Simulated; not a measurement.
## Electronic structure of BCl₂HOSi (SMILES ClBO[Si]Cl) in real space

```xyz
6

B     0.5363    0.0162   -0.3334
Cl    1.7276   -0.4859    0.8886
Cl   -2.3925    2.0609    1.3660
O    -0.7758    0.0347   -0.0200
Si   -2.3604    0.0897    0.5534
H     0.9197    0.3258   -1.4364
```

Geometry: BLYP-D3(BJ)/def2-SVP.

Method: isolated molecule in a Gaussian basis; Kohn-Sham density functional theory, functional PBE0.

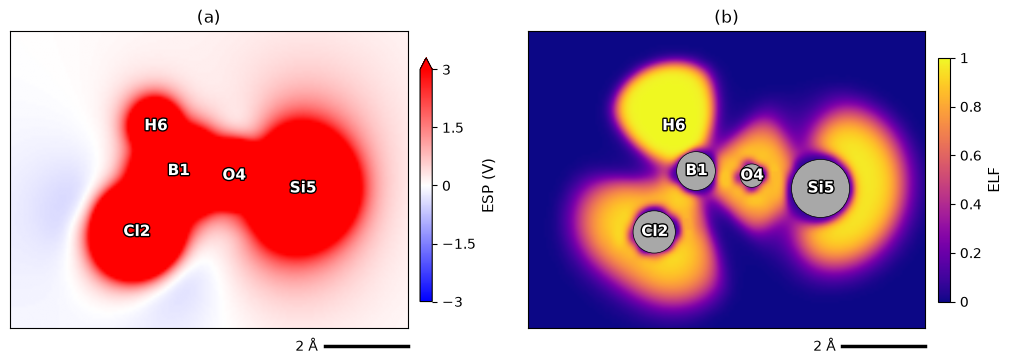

Figure 1. (a) molecular electrostatic potential; (b) electron localisation function on the plane of atoms Cl2, B1 and O4. Grey discs cover the atomic cores in the ELF map.

What do the fields say about this system?

Answer. The section cuts through B, Cl, O, Si and H sites.
B–O (1.35 Å): the ELF peaks at about 0.90 between the atoms (a short, strongly polar bond).
Si–O (1.69 Å): the ELF peaks at about 0.85 between the atoms (a shared but strongly polarised pair).
B–Cl (1.78 Å): the ELF peaks at about 0.90 between the atoms; a shared but strongly polarised pair.
B–H (1.21 Å): the ELF climbs to about 1 towards the hydrogen, as it does in any bond to H: an ordinary covalent bond to hydrogen.
The ELF also peaks beside Cl2, O4 and Si5, away from the bonds: lone-pair regions.
In this plane, outside the dense part of the molecule, the potential is most negative (−0.4 V) near Cl2.

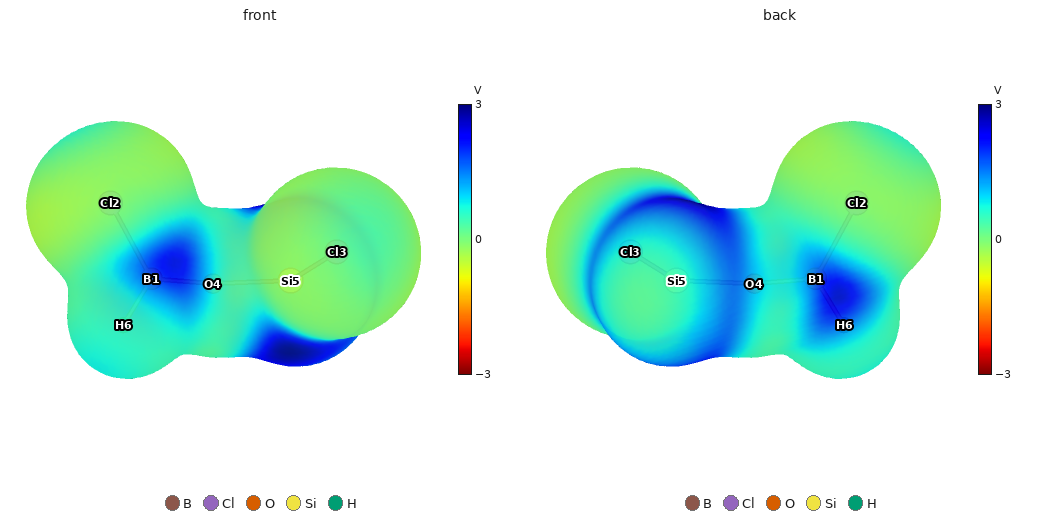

Figure 2. The electrostatic potential painted on the density surface at 0.004 e/bohr³, seen from the front and from behind; the colour scale runs from red (negative) to blue (positive).

Describe the electrostatic potential map.

Answer. The most negative region (about −0.4 V) lies over Cl2, the most positive (about +2.9 V) over Si5. Cl2 shows a σ-hole: about +0.6 V at the tip opposite its bond, against about −0.2 V on its flanks. Cl3 shows a σ-hole: about +0.3 V at the tip opposite its bond, against about −0.2 V on its flanks.

What dipole moment does the calculation give?

Answer. Its dipole moment is 1.52 D.

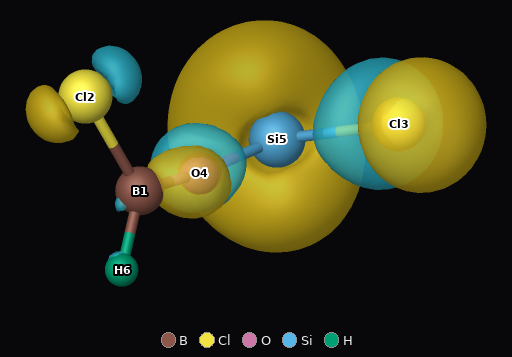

Figure 3. One frontier orbital at ±0.1 Å⁻³ᐟ² (yellow and cyan are the two phases), seen at an oblique angle.

Which orbital is it: HOMO or LUMO?

Answer. The HOMO, at −8.07 eV. It lies mainly on Si5 (about 65 %), Cl3 (about 25 %) and O4 (about 5 %).

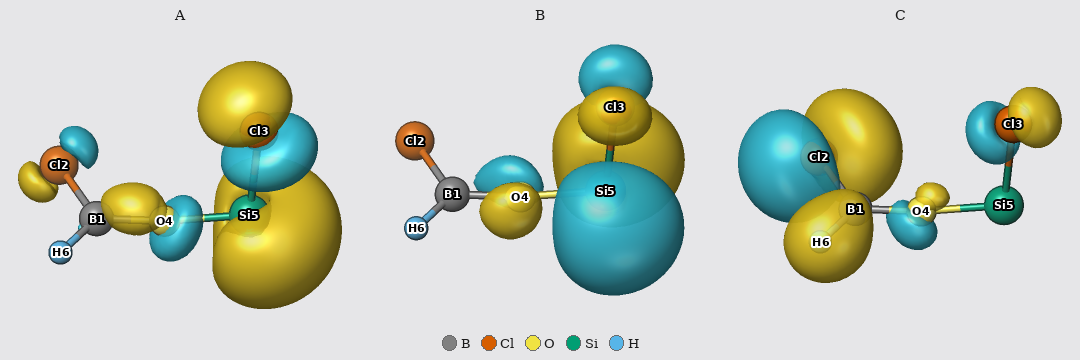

Figure 4. Three frontier orbitals at ±0.1 Å⁻³ᐟ² (yellow and cyan are the two phases), in no order.

Order the three orbitals by energy and name them.

Answer. C is the HOMO−1 (−9.20 eV). By Hirshfeld shares it lies mainly on Cl2 (about 70 %), B1 (about 10 %) and H6 (about 10 %); largely a lone pair of Cl2. A is the HOMO (−8.07 eV). By Hirshfeld shares it lies mainly on Si5 (about 65 %), Cl3 (about 25 %) and O4 (about 5 %). B is the LUMO (−2.66 eV). Its weight (Hirshfeld) is mainly on Si5 (about 80 %), Cl3 (about 10 %) and O4 (about 5 %).

What is the HOMO–LUMO gap?

Answer. 5.41 eV between the orbital energies.

Cost: the run behind this (6 atoms in its input) took 8.1 s of wall time on one thread of Intel Xeon 6975P-C (Granite Rapids). The command was `dft run input.yaml --threads 1 --pin off --max-ram 2610MiB --events-out events.jsonl --progress --plain --runs-dir runs`. The host was shared, and the program was a development build.
